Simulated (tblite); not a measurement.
# Run report: C$_{3}$H$_{8}$BO$_{2}$Si, geometry relaxation

- system: C$_{3}$H$_{8}$BO$_{2}$Si, multiplicity 2, SMILES OB(O[SiH3])[C]1CC1
- method: GFN2-xTB geometry optimisation, gas phase (tblite 0.8.0)

It belongs to a series of runs on one base structure; here: H removed from sp3 C.

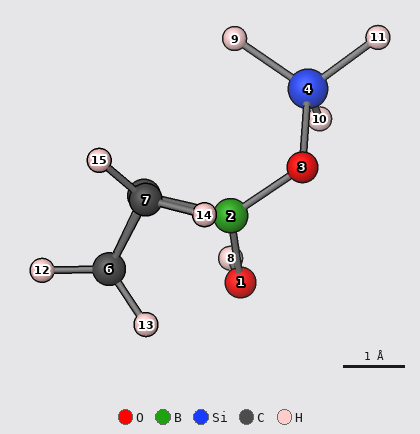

*The starting structure (ball-and-stick view, seen at a tilt; atoms are numbered from 1 in the order of the input).*

Bond lengths as drawn: B–C 1.60 Å, B–O 1.46 to 1.48 Å, C–C 1.51 to 1.53 Å, C–H 1.10 to 1.12 Å, H–O 1.00 Å, H–Si 1.46 to 1.48 Å and O–Si 1.71 Å.

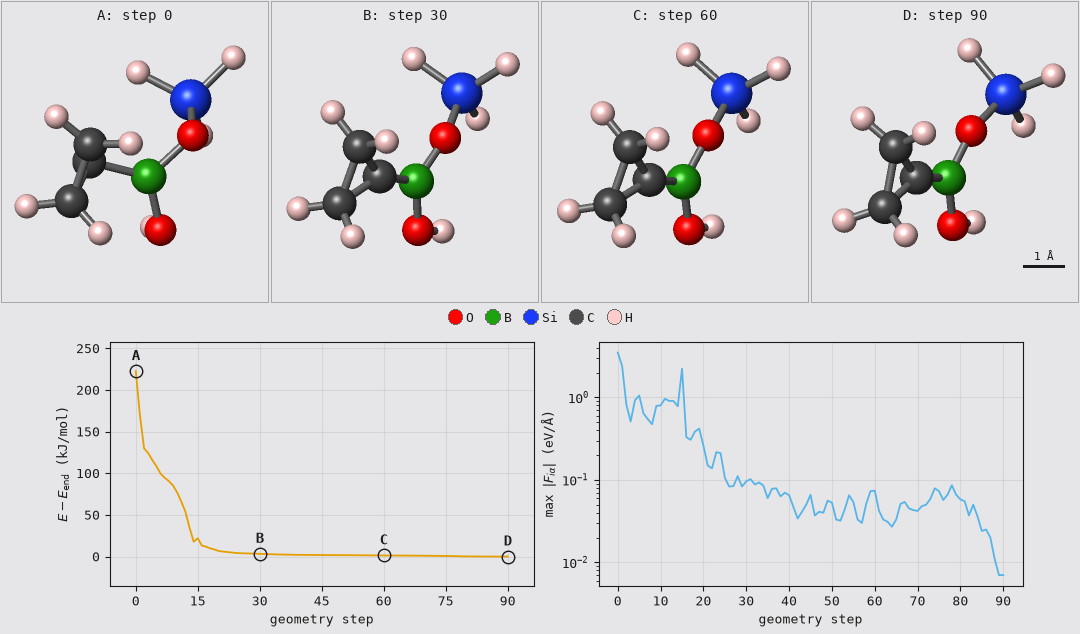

*Frames of the relaxation (ball-and-stick view, seen at a tilt) above the curves, on which the letters mark them (steps are counted from 0).*

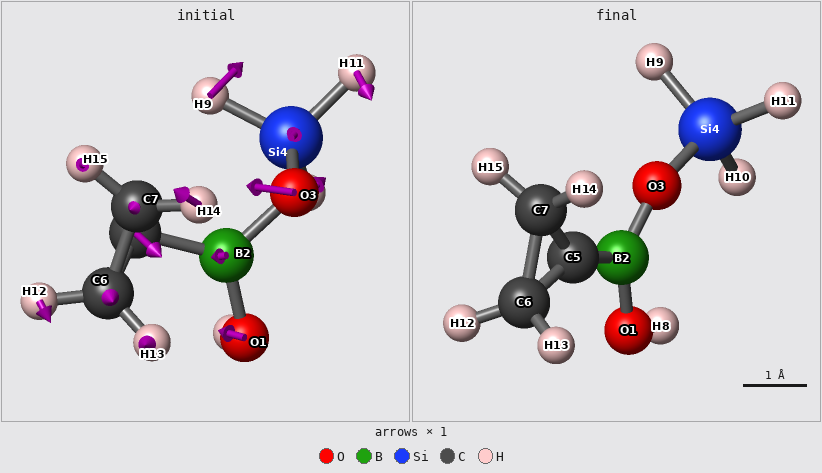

*Before (left) and after (right) the relaxation, at one scale (ball-and-stick view, seen at a tilt). The pink arrows give the displacements, at true length.*

The energy falls by 222.6 kJ/mol in 90 geometry steps. Largest force component: 3.5 eV/Å at the start, 0.007 eV/Å at the end. The atom that moves furthest after the best rigid fit is O3 (1.08 Å). By element the largest moves are O 1.08 Å, H 0.93 Å, C 0.79 Å, Si 0.34 Å, B 0.33 Å. Distances before and after: B2–O3 1.484 → 1.358 Å, O3–Si4 1.714 → 1.601 Å, B2–C5 1.605 → 1.507 Å, O1–B2 1.455 → 1.367 Å. Among the angles that change: B2–O3–Si4 105.9° → 154.8°, B2–C5–C6 111.4° → 149.6°, B2–C5–C7 112.1° → 148.3°. (Atoms are counted from 1 in the order of the input.)

The input that produced these results follows, with the program's output.

Input file:
```
{"job": {"kind": "relax", "xc": "GFN2-xTB", "basis": "xTB"}, "charge": 0, "multiplicity": 2}
O      0.813900     0.620600    -1.810500
B      0.403500     0.061300    -0.531200
O      1.233200    -0.994500     0.101500
Si     2.349200    -0.173400     1.109700
C     -0.958300     0.528500     0.178100
C     -2.169000     0.312600    -0.738400
C     -1.908700    -0.632000     0.412100
H      1.364700     1.416800    -1.574900
H      1.642500     0.597200     2.143500
H      3.208500     0.704500     0.325000
H      3.191300    -1.180900     1.789100
H     -3.007600     1.012000    -0.549500
H     -1.989500    -0.139100    -1.725600
H     -1.574700    -1.648900     0.093400
H     -2.603400    -0.476700     1.273800
```

The first line tells a small driver script what to run in tblite; the rest is the geometry in Å.

Launch command:
```bash
OMP_NUM_THREADS=1 python <driver script> task.json out
```

Output:
```
step      E/eV     max force
  0    -586.67037    3.696
  1    -587.22100    2.554
  2    -587.63080    1.192
  3    -587.69073    0.787
  4    -587.77735    0.966
  5    -587.85404    1.127
  6    -587.94626    0.828
  7    -587.99745    0.647
  8    -588.03912    0.488
  9    -588.09356    0.811
 10    -588.17921    0.868
 11    -588.29399    1.176
 12    -588.41895    1.288
 13    -588.61802    1.090
 14    -588.79247    0.831
 15    -588.74973    2.337
 16    -588.84279    0.393
 17    -588.85452    0.354
 18    -588.87605    0.391
 19    -588.88859    0.421
 20    -588.90792    0.278
 21    -588.91543    0.210
 22    -588.92071    0.169
 23    -588.92630    0.221
 24    -588.93213    0.218
 25    -588.93561    0.142
 26    -588.93748    0.105
 27    -588.93887    0.084
 28    -588.94056    0.112
 29    -588.94247    0.109
 30    -588.94427    0.112
 31    -588.94595    0.110
 32    -588.94768    0.105
 33    -588.94938    0.110
 34    -588.95086    0.101
 35    -588.95208    0.082
 36    -588.95310    0.099
 37    -588.95410    0.093
 38    -588.95521    0.089
 39    -588.95626    0.090
 40    -588.95700    0.066
 41    -588.95743    0.054
 42    -588.95771    0.040
 43    -588.95799    0.046
 44    -588.95834    0.054
 45    -588.95875    0.070
 46    -588.95912    0.047
 47    -588.95939    0.053
 48    -588.95963    0.051
 49    -588.95993    0.059
 50    -588.96028    0.055
 51    -588.96059    0.042
 52    -588.96087    0.042
 53    -588.96119    0.053
 54    -588.96165    0.067
 55    -588.96215    0.060
 56    -588.96252    0.038
 57    -588.96276    0.035
 58    -588.96302    0.055
 59    -588.96344    0.075
 60    -588.96407    0.075
 61    -588.96470    0.047
 62    -588.96508    0.039
 63    -588.96529    0.034
 64    -588.96546    0.032
 65    -588.96570    0.034
 66    -588.96601    0.053
 67    -588.96637    0.060
 68    -588.96673    0.056
 69    -588.96711    0.046
 70    -588.96753    0.048
 71    -588.96805    0.057
 72    -588.96866    0.055
 73    -588.96926    0.063
 74    -588.96979    0.087
 75    -588.97037    0.083
 76    -588.97107    0.071
 77    -588.97218    0.084
 78    -588.97359    0.098
 79    -588.97488    0.070
 80    -588.97569    0.066
 81    -588.97620    0.080
 82    -588.97657    0.039
 83    -588.97680    0.054
 84    -588.97720    0.039
 85    -588.97740    0.028
 86    -588.97759    0.026
 87    -588.97766    0.021
 88    -588.97771    0.014
 89    -588.97773    0.010
 90    -588.97775    0.009
```

Trajectory as extended XYZ (Å, eV, eV/Å), 7 of the 91 frames kept, from step=0 to step=90:
```
15
Properties=species:S:1:pos:R:3:forces:R:3 step=0 energy=-586.67037
O     0.8139    0.6206   -1.8105    0.3800   0.4640   2.7210
B     0.4035    0.0613   -0.5312    1.0210  -0.4580  -0.1310
O     1.2332   -0.9945    0.1015   -0.1360   3.4920   0.1130
Si    2.3492   -0.1734    1.1097   -0.6480  -1.3650  -0.2590
C    -0.9583    0.5285    0.1781    0.0710  -2.7210  -2.5000
C    -2.1690    0.3126   -0.7384    0.1600   0.4640   1.1310
C    -1.9087   -0.6320    0.4121   -0.1870   0.6940   0.4240
H     1.3647    1.4168   -1.5749   -0.8990  -1.2150  -0.7170
H     1.6425    0.5972    2.1435   -0.0180   0.0020  -0.1700
H     3.2085    0.7045    0.3250    0.0180   0.1370  -0.1490
H     3.1913   -1.1809    1.7891   -0.3990   0.0170  -0.3820
H    -3.0076    1.0120   -0.5495    0.5780  -0.5530  -0.7310
H    -1.9895   -0.1391   -1.7256   -0.3120   0.9300   0.3810
H    -1.5747   -1.6489    0.0934   -0.3660   0.8760   1.0100
H    -2.6034   -0.4767    1.2738    0.7370  -0.7640  -0.7410
15
Properties=species:S:1:pos:R:3:forces:R:3 step=15 energy=-588.74973
O     0.7550    0.9662   -1.6822   -2.2240  -0.5280   0.4850
B     0.4519    0.1685   -0.6078    0.5220   0.1620  -0.1740
O     1.4139   -0.3888    0.1800    0.0940   0.1820   0.0210
Si    2.5499   -0.0435    1.2606   -0.3170  -0.6280  -0.2110
C    -0.9827   -0.0441   -0.2872   -0.2110   0.3670   0.1840
C    -2.3316    0.1849   -0.7836    0.0050  -0.1980   0.0690
C    -2.0652   -0.7626    0.3611   -0.1260   0.0630  -0.1290
H     1.6378    1.1618   -1.8226    2.2240   0.3610  -0.2950
H     1.9633    0.6683    2.3675   -0.1920   0.2200   0.4190
H     3.5366    0.7982    0.6437    0.5640   0.3560  -0.2330
H     3.0186   -1.3776    1.6036    0.1160  -0.0370   0.0540
H    -2.8669    1.0662   -0.4896   -0.0950   0.3920  -0.1940
H    -2.5189   -0.1599   -1.7768   -0.3570  -0.1440  -0.4110
H    -2.0911   -1.8249    0.2421   -0.1530  -0.4580  -0.0250
H    -2.4750   -0.4047    1.2875    0.1500  -0.1100   0.4400
15
Properties=species:S:1:pos:R:3:forces:R:3 step=30 energy=-588.94427
O     0.7610    0.9787   -1.7024    0.0730  -0.0310  -0.0570
B     0.4378    0.2232   -0.6109   -0.0390   0.0960   0.0420
O     1.3977   -0.2208    0.2406   -0.0430  -0.0420  -0.0210
Si    2.5911   -0.0345    1.2892   -0.0210   0.0070  -0.0300
C    -1.0224   -0.0653   -0.3688   -0.0070  -0.0640  -0.0750
C    -2.4005    0.1648   -0.8043   -0.0350  -0.0440   0.0200
C    -2.0914   -0.7660    0.3440    0.0180   0.0100  -0.0160
H     1.7006    1.1219   -1.8220   -0.0290   0.0150   0.0320
H     2.0293    0.6538    2.4497    0.0360   0.0140   0.0890
H     3.6714    0.7767    0.7093    0.0130   0.0020  -0.0110
H     3.0481   -1.3909    1.5747   -0.0110  -0.0160  -0.0100
H    -2.8544    1.1272   -0.5988    0.0010  -0.0340   0.0010
H    -2.7311   -0.2635   -1.7442    0.0190   0.0390   0.0270
H    -2.2061   -1.8333    0.1837    0.0230   0.0480   0.0460
H    -2.3356   -0.4642    1.3563    0.0020   0.0030  -0.0380
15
Properties=species:S:1:pos:R:3:forces:R:3 step=45 energy=-588.95875
O     0.8044    0.9517   -1.7342   -0.0010  -0.0020   0.0260
B     0.4236    0.2493   -0.6259   -0.0290   0.0350   0.0080
O     1.3239   -0.1248    0.3177    0.0010  -0.0170  -0.0020
Si    2.5808   -0.0287    1.3015    0.0110   0.0660  -0.0190
C    -1.0332   -0.0974   -0.4541    0.0070   0.0070   0.0200
C    -2.4287    0.1380   -0.8228   -0.0110  -0.0090  -0.0130
C    -2.0715   -0.7640    0.3326    0.0010  -0.0100  -0.0100
H     1.7392    1.1499   -1.7708    0.0410   0.0060  -0.0050
H     2.1251    0.6306    2.5277    0.0050  -0.0070  -0.0120
H     3.6659    0.7609    0.6932   -0.0250  -0.0260   0.0090
H     2.9989   -1.4093    1.5200    0.0060  -0.0370  -0.0100
H    -2.8579    1.1102   -0.6149   -0.0070   0.0230   0.0080
H    -2.8147   -0.2954   -1.7367    0.0100  -0.0450   0.0010
H    -2.2007   -1.8334    0.2171   -0.0020   0.0000  -0.0010
H    -2.2596   -0.4295    1.3457   -0.0090   0.0170   0.0000
15
Properties=species:S:1:pos:R:3:forces:R:3 step=60 energy=-588.96407
O     0.8391    1.0002   -1.6889   -0.0280  -0.0210   0.0050
B     0.4104    0.2892   -0.6044    0.0280  -0.0230   0.0370
O     1.2812   -0.1310    0.3506    0.0270   0.0350   0.0050
Si    2.5782   -0.0400    1.2832    0.0070  -0.0740  -0.0070
C    -1.0479   -0.0523   -0.4504   -0.0030   0.0040   0.0000
C    -2.4461    0.1126   -0.8436    0.0050   0.0170  -0.0010
C    -2.0692   -0.7389    0.3427    0.0170   0.0020  -0.0050
H     1.7849    1.1450   -1.7076    0.0030   0.0270   0.0030
H     2.1697    0.6140    2.5277    0.0070  -0.0080  -0.0060
H     3.6509    0.7391    0.6458    0.0040   0.0080  -0.0100
H     2.9910   -1.4325    1.4622   -0.0040   0.0410   0.0060
H    -2.9171    1.0720   -0.6709   -0.0240   0.0130  -0.0180
H    -2.7948   -0.3724   -1.7458   -0.0180  -0.0060  -0.0230
H    -2.1532   -1.8148    0.2521   -0.0040  -0.0100   0.0300
H    -2.2816   -0.3820    1.3435   -0.0160  -0.0050  -0.0170
15
Properties=species:S:1:pos:R:3:forces:R:3 step=75 energy=-588.97037
O     0.8411    1.0360   -1.6340   -0.0050   0.0320  -0.0170
B     0.3970    0.3217   -0.5574    0.0040   0.0220   0.0010
O     1.2574   -0.0884    0.4104   -0.0230  -0.0140   0.0230
Si    2.6138   -0.0699    1.2584    0.0060  -0.0220   0.0410
C    -1.0675   -0.0163   -0.4266    0.0140   0.0140   0.0190
C    -2.4525    0.0663   -0.8919    0.0090   0.0160  -0.0010
C    -2.0971   -0.6983    0.3590   -0.0330  -0.0280  -0.0210
H     1.7812    1.2231   -1.6262   -0.0730  -0.0390   0.0110
H     2.2912    0.5549    2.5411    0.0030   0.0230   0.0000
H     3.6656    0.6976    0.5743    0.0170   0.0010  -0.0050
H     3.0074   -1.4704    1.4044   -0.0070   0.0030  -0.0380
H    -2.9833    1.0049   -0.7873    0.0310   0.0250  -0.0310
H    -2.7397   -0.4764   -1.7854    0.0230  -0.0030   0.0390
H    -2.1334   -1.7797    0.3332    0.0070  -0.0510   0.0150
H    -2.3856   -0.2971    1.3240    0.0260   0.0200  -0.0360
15
Properties=species:S:1:pos:R:3:forces:R:3 step=90 energy=-588.97775
O     0.8002    1.0967   -1.5523    0.0040  -0.0050   0.0010
B     0.3731    0.3754   -0.4731   -0.0040   0.0010   0.0000
O     1.2283   -0.0004    0.5127   -0.0040   0.0050  -0.0040
Si    2.6541   -0.0968    1.2347    0.0030   0.0070   0.0000
C    -1.0809   -0.0080   -0.3797   -0.0020  -0.0010   0.0010
C    -2.4283    0.0035   -0.9487   -0.0020  -0.0020  -0.0010
C    -2.1491   -0.6628    0.3759    0.0010  -0.0020   0.0050
H     1.7346    1.3035   -1.5443    0.0010  -0.0040   0.0060
H     2.4677    0.4957    2.5580   -0.0040   0.0020   0.0010
H     3.6910    0.6407    0.4945    0.0060  -0.0030  -0.0020
H     2.9836   -1.5206    1.2770    0.0030  -0.0010  -0.0040
H    -2.9797    0.9355   -0.9627    0.0010   0.0010   0.0020
H    -2.6323   -0.6156   -1.8139    0.0030   0.0050   0.0030
H    -2.1613   -1.7445    0.4323    0.0000  -0.0070  -0.0050
H    -2.5055   -0.1944    1.2855   -0.0050   0.0040  -0.0020
```

Key numbers:

```tsv
quantity	value
outcome	converged
total energy	−588.9778 eV
hardware	1 CPU thread, shared host
wall time	0.55 s
peak memory	0.18 GiB
```

Hardware: one thread of Arm Neoverse V1. The machine was shared with other jobs.
